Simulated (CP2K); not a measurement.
# CH3AlClFSi (SMILES F[Si]1(Cl)[CH2][AlH]1) at GFN0-xTB

What is the energy difference between two shapes of CH3AlClFSi at GFN0-xTB? 

Program for the calculation: CP2K 2026.2.

2 further runs of the same task are left out: 2 set aside as unsound or not needed.

## (1) Starting point

The species is CH3AlClFSi (8 atoms), meant as a singlet with charge 0. SMILES: `F[Si]1(Cl)[CH2][AlH]1`. Geometry: a GFN2-xTB relaxation, a rough one for these elements and not checked as a minimum.

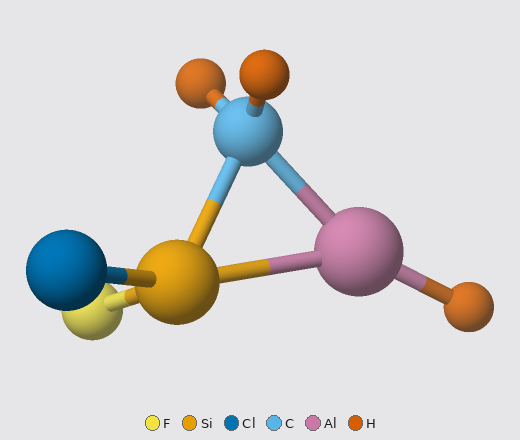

Viewed from a chosen angle; fluorine yellow, silicon amber, chlorine blue, carbon blue, aluminium pink, hydrogen orange.

## (2) Energy and gradient at GFN0-xTB

calc.inp

```
&GLOBAL
   PROJECT_NAME calc
   RUN_TYPE ENERGY_FORCE
   PRINT_LEVEL MEDIUM
&END GLOBAL

&FORCE_EVAL
   METHOD QS
   &DFT
      CHARGE 0
      MULTIPLICITY 1
      &QS
         METHOD XTB
         EPS_DEFAULT 1.0E-10
         &XTB
            GFN_TYPE 0
            CHECK_ATOMIC_CHARGES F
         &END XTB
      &END QS
      # cluster boundary conditions
      &POISSON
         PERIODIC NONE
         POISSON_SOLVER ANALYTIC
      &END POISSON
      &SCF
         SCF_GUESS ATOMIC
         EPS_SCF 1.0E-06
         MAX_SCF 150
         ADDED_MOS 4
         &DIAGONALIZATION
            ALGORITHM STANDARD
         &END DIAGONALIZATION
         &MIXING
            METHOD DIRECT_P_MIXING
            ALPHA 0.4
         &END MIXING
         &SMEAR ON
            METHOD FERMI_DIRAC
            ELECTRONIC_TEMPERATURE [K] 300
         &END SMEAR
      &END SCF
      &PRINT
         &MOMENTS
            PERIODIC F
            REFERENCE COM
            MAX_MOMENT 1
         &END MOMENTS
         &MO ON
            ENERGIES T
            OCCUPATION_NUMBERS T
            NDIGITS 6
            &EACH
               QS_SCF 0
            &END EACH
            ADD_LAST NUMERIC
         &END MO
         &HIRSHFELD OFF
         &END HIRSHFELD
      &END PRINT
   &END DFT
   # atoms, cell and kinds
   &SUBSYS
      &CELL
         ABC [angstrom] 21.1 18.9 19.7
         PERIODIC NONE
      &END CELL
      &COORD
         F     10.466625     7.997870    11.699380
         Si    11.075615     8.331660    10.221220
         Cl    13.075755     8.060480    10.550180
         C     10.472525    10.310220     9.963170
         Al     9.293045     9.162560     8.873450
         H     10.238425    10.868140    10.871550
         H     11.215005    10.902130     9.416030
         H      8.024245     8.805350     8.000620
      &END COORD
   &END SUBSYS
   # extra output
   &PRINT
      &FORCES ON
      &END FORCES
   &END PRINT
&END FORCE_EVAL
```

On the command line:

```bash
$ OMP_NUM_THREADS=1 cp2k.psmp calc.inp > calc.out
```

Log:

```text
CP2K| version string:                                       CP2K version 2026.2
[...]
 GLOBAL| Method name                                                        CP2K
[...]
 GLOBAL| Run type                                                   ENERGY_FORCE
[...]
                             - Atoms:                                          8
[...]
                             - Spherical basis functions:                     41
[...]
 Number of electrons:                                                         28
[...]
  Fermi energy:                                                -0.31888622011234
[...]
 TB_DIPOLE| Moment [Debye]         -2.08397678      -2.43592504      -3.92290166
 TB_DIPOLE| Derivative [a.u.]       0.00000000       0.00000000       0.00000000
[...]
 ENERGY| Total FORCE_EVAL ( QS ) energy [hartree]            -15.029280171351155
 FORCES| Atomic forces [hartree/bohr]
 FORCES|   Atom     x               y               z               |f|
 FORCES|      1  9.42333831E-06 -2.36437182E-04  9.45884612E-03   9.46180539E-03
 FORCES|      2 -1.04474599E-02  8.39080198E-03 -1.66472654E-02   2.13702228E-02
 FORCES|      3 -3.84743285E-03  9.45719017E-04 -1.83443412E-03   4.36603625E-03
 FORCES|      4 -2.76524765E-03  6.03210704E-03  5.63727575E-03   8.70699648E-03
 FORCES|      5  1.39331487E-02 -1.72792717E-02  3.38872714E-04   2.21995653E-02
 FORCES|      6  1.93842637E-03 -3.20208347E-05  1.39582699E-03   2.38890249E-03
 FORCES|      7  8.07086853E-04 -2.58968738E-03  3.35566825E-05   2.71274694E-03
 FORCES|      8  3.72055165E-04  4.76878905E-03  1.61732123E-03   5.04930708E-03
 FORCES| Sum    -8.54893413E-17 -4.59701721E-17 -1.13407547E-16
 FORCES| Total atomic force                                       1.49274767E-16
[...]
```

Run time: 0.95 s. Hardware: 1 thread of Intel Xeon Platinum 8488C (Sapphire Rapids), shared host; peak memory 0.19 GiB.

## (3) The distorted shape, same level

job.inp

```
&GLOBAL
 PROJECT_NAME job
 RUN_TYPE ENERGY_FORCE
 PRINT_LEVEL MEDIUM
&END GLOBAL

&FORCE_EVAL
 METHOD QUICKSTEP
 &DFT
  &QS
   METHOD XTB
   EPS_DEFAULT 1.0E-10
   &XTB
    GFN_TYPE 0
    CHECK_ATOMIC_CHARGES F
   &END XTB
  &END QS
  &POISSON
   PERIODIC NONE
   POISSON_SOLVER ANALYTIC
  &END POISSON
  &SCF
   SCF_GUESS ATOMIC
   EPS_SCF 1.0E-06
   MAX_SCF 150
   ADDED_MOS 4
   &DIAGONALIZATION
    ALGORITHM STANDARD
   &END DIAGONALIZATION
   &MIXING
    METHOD DIRECT_P_MIXING
    ALPHA 0.4
   &END MIXING
   &SMEAR ON
    METHOD FERMI_DIRAC
    ELECTRONIC_TEMPERATURE [K] 300
   &END SMEAR
  &END SCF
  &PRINT
   &MOMENTS
    PERIODIC F
    REFERENCE COM
    MAX_MOMENT 1
   &END MOMENTS
   &MO ON
    ENERGIES T
    OCCUPATION_NUMBERS T
    NDIGITS 6
    &EACH
     QS_SCF 0
    &END EACH
    ADD_LAST NUMERIC
   &END MO
   &HIRSHFELD OFF
   &END HIRSHFELD
  &END PRINT
 &END DFT
 &SUBSYS
  &CELL
   ABC 21.1 18.9 19.7
   PERIODIC NONE
  &END CELL
  &COORD
   F     10.442548     7.985728    11.687509
   Si    11.056591     8.334761    10.200140
   Cl    13.077243     8.083744    10.559815
   C     10.478470    10.300202     9.985208
   Al     9.293732     9.175962     8.914176
   H     10.203058    10.869904    10.867773
   H     11.173762    10.914272     9.448380
   H      8.022757     8.779330     8.012491
  &END COORD
 &END SUBSYS
 &PRINT
  &FORCES ON
  &END FORCES
 &END PRINT
&END FORCE_EVAL
```

On the command line:

```bash
$ OMP_NUM_THREADS=1 cp2k.psmp job.inp > job.out
```

Log:

```text
CP2K| version string:                                       CP2K version 2026.2
[...]
 GLOBAL| Method name                                                        CP2K
[...]
 GLOBAL| Run type                                                   ENERGY_FORCE
[...]
                             - Atoms:                                          8
[...]
                             - Spherical basis functions:                     41
[...]
 Number of electrons:                                                         28
[...]
  Fermi energy:                                                -0.31823461760677
[...]
 TB_DIPOLE| Moment [Debye]         -2.38618411      -2.01054400      -4.11361099
 TB_DIPOLE| Derivative [a.u.]       0.00000000       0.00000000       0.00000000
[...]
 ENERGY| Total FORCE_EVAL ( QS ) energy [hartree]            -15.028108229772222
 FORCES| Atomic forces [hartree/bohr]
 FORCES|   Atom     x               y               z               |f|
 FORCES|      1  2.14741380E-03  6.30237350E-04  5.64765260E-03   6.07491276E-03
 FORCES|      2 -2.21403102E-03  3.98632830E-03 -6.58286661E-03   8.00792604E-03
 FORCES|      3 -7.64306030E-03  1.05229949E-03 -2.36754818E-03   8.07025337E-03
 FORCES|      4 -1.27754060E-02  1.94096992E-03  1.01004202E-02   1.64011235E-02
 FORCES|      5  3.42857307E-03 -1.77318404E-02 -8.86459710E-03   2.01185079E-02
 FORCES|      6  1.45335266E-03 -2.59621626E-04  6.42031626E-03   6.58787509E-03
 FORCES|      7  1.21178155E-02  4.70782577E-03 -8.32929062E-03   1.54396295E-02
 FORCES|      8  3.48534228E-03  5.67380120E-03  3.97591348E-03   7.75548315E-03
 FORCES| Sum    -1.08420217E-17 -8.23993651E-17  6.93889390E-18
 FORCES| Total atomic force                                       8.33987593E-17
[...]
```

Run time: 0.91 s. Hardware: 1 thread of Intel Xeon Platinum 8488C (Sapphire Rapids), shared host; peak memory 0.19 GiB.

## (4) Outcome

Level: GFN0-xTB.

| quantity | value |
| --- | --- |
| first shape: total energy | -15.02928 Eh |
| first shape: dipole moment (from atomic charges alone) | 5.07 D |
| first shape: HOMO energy | -10.07 eV |
| first shape: LUMO energy | -7.78 eV |
| first shape: HOMO–LUMO gap | 2.29 eV |
| first shape: dispersion energy | -5.60 kJ/mol |
| first shape: largest force on an atom | 1.142 eV/Å |
| distorted shape: total energy | -15.02811 Eh |
| distorted shape: dipole moment (from atomic charges alone) | 5.16 D |
| distorted shape: HOMO energy | -10.11 eV |
| distorted shape: LUMO energy | -7.76 eV |
| distorted shape: HOMO–LUMO gap | 2.35 eV |
| distorted shape: dispersion energy | -5.60 kJ/mol |
| distorted shape: largest force on an atom | 1.035 eV/Å |
| energy change with the atoms displaced | 0.032 eV |

**Reading.** With the atoms displaced the energy rises by 0.03 eV (3.1 kJ/mol). The first shape isn't relaxed at this level, so the change isn't measured from a minimum. The largest force (first shape) is 1.14 eV/Å: the shape isn't a stationary point for this species at this level. The dipole (first shape) comes from point charges on the atoms alone, without atomic dipoles, so it is partial. The dipole (distorted shape) comes from point charges on the atoms alone, without atomic dipoles, so it is partial.
